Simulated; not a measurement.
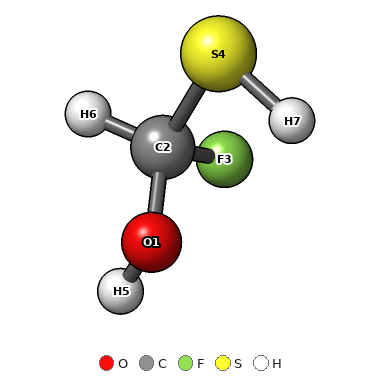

The system is CH₃FOS (SMILES OC(F)S) with the probe Br-; the picture shows it without the atoms that are moved over the map. The probe is moved over a plane parallel to the molecule's main plane, 3.67 Å above it. Coordinates scanned: (1) x of the probe's Br atom; (2) y of the probe's Br atom. Nothing is relaxed (molecule and probe rigid). The scan uses a 13 × 13 grid. Points are written as (first, second). Energies: kJ/mol, counted from the lowest grid point. These are results of an electronic-structure code, RKS PBE0-D4/def2-SVPD, not measurements.

Range: x of the probe's Br atom from −2.88 to 2.88 Å; y of the probe's Br atom from −2.88 to 2.88 Å.

**Predict the map.**

The lowest grid point is at (1.44 Å, 0.96 Å) [nearest 1 H at 2.38 Å]. It is the only kind of minimum in the scanned range. The highest grid point, (−1.44 Å, −2.88 Å), lies 50.3 kJ/mol above the lowest. Fitted over the points near the minimum, the curvatures are about 0.13 and 0.22 eV/Å² along the soft and the stiff direction.

| y of the probe's Br atom ↓, x of the probe's Br atom → | −2.88 | −2.40 | −1.92 | −1.44 | −0.96 | −0.48 | 0.00 | 0.48 | 0.96 | 1.44 | 1.92 | 2.40 | 2.88 |
| --- | --- | --- | --- | --- | --- | --- | --- | --- | --- | --- | --- | --- | --- |
| 2.88 | 33.8 | 34.5 | 35.5 | 36.2 | 36.3 | 35.4 | 33.6 | 31.2 | 29.0 | 27.7 | 27.6 | 28.5 | 30.2 |
| 2.40 | 33.2 | 33.9 | 34.9 | 35.5 | 35.1 | 33.1 | 29.7 | 25.7 | 22.2 | 20.3 | 20.4 | 22.1 | 24.8 |
| 1.92 | 32.9 | 33.7 | 34.7 | 35.0 | 33.8 | 30.4 | 25.0 | 19.1 | 14.3 | 11.9 | 12.3 | 14.9 | 18.9 |
| 1.44 | 33.2 | 34.0 | 34.8 | 34.6 | 32.5 | 27.5 | 20.3 | 12.6 | 6.8 | 4.3 | 5.0 | 8.4 | 13.4 |
| 0.96 | 34.1 | 34.8 | 35.3 | 34.6 | 31.6 | 25.4 | 16.8 | 8.3 | 2.3 | 0.0 | 1.0 | 4.5 | 9.9 |
| 0.48 | 35.5 | 36.1 | 36.3 | 35.3 | 31.6 | 24.9 | 16.0 | 7.7 | 2.3 | 0.5 | 1.4 | 4.4 | 9.2 |
| 0.00 | 37.5 | 38.0 | 38.1 | 36.9 | 33.2 | 26.7 | 18.5 | 11.1 | 6.5 | 5.0 | 5.6 | 7.7 | 11.5 |
| −0.48 | 39.7 | 40.4 | 40.5 | 39.4 | 36.2 | 30.6 | 23.6 | 17.2 | 13.3 | 11.8 | 12.0 | 13.3 | 16.1 |
| −0.96 | 42.1 | 42.8 | 43.2 | 42.5 | 40.0 | 35.6 | 30.0 | 24.8 | 21.2 | 19.6 | 19.2 | 19.9 | 21.8 |
| −1.44 | 44.2 | 45.1 | 45.7 | 45.4 | 43.7 | 40.6 | 36.4 | 32.2 | 29.1 | 27.3 | 26.6 | 26.8 | 28.0 |
| −1.92 | 45.9 | 46.9 | 47.6 | 47.7 | 46.7 | 44.6 | 41.7 | 38.6 | 36.1 | 34.4 | 33.4 | 33.3 | 33.8 |
| −2.40 | 47.3 | 48.2 | 49.0 | 49.3 | 48.8 | 47.5 | 45.6 | 43.4 | 41.5 | 40.0 | 39.1 | 38.6 | 38.7 |
| −2.88 | 48.2 | 49.2 | 49.9 | 50.3 | 50.2 | 49.5 | 48.3 | 46.8 | 45.5 | 44.3 | 43.4 | 42.8 | 42.5 |

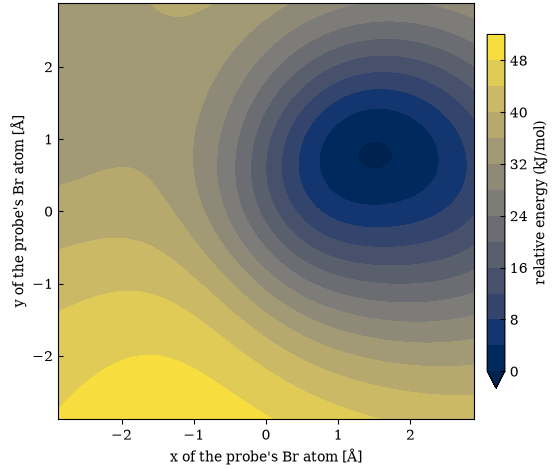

The picture shows filled contours. Between grid points the surface is interpolated.

Time for the 169 points that were run: 54 min on 1 thread of Arm Neoverse N1 (shared host).
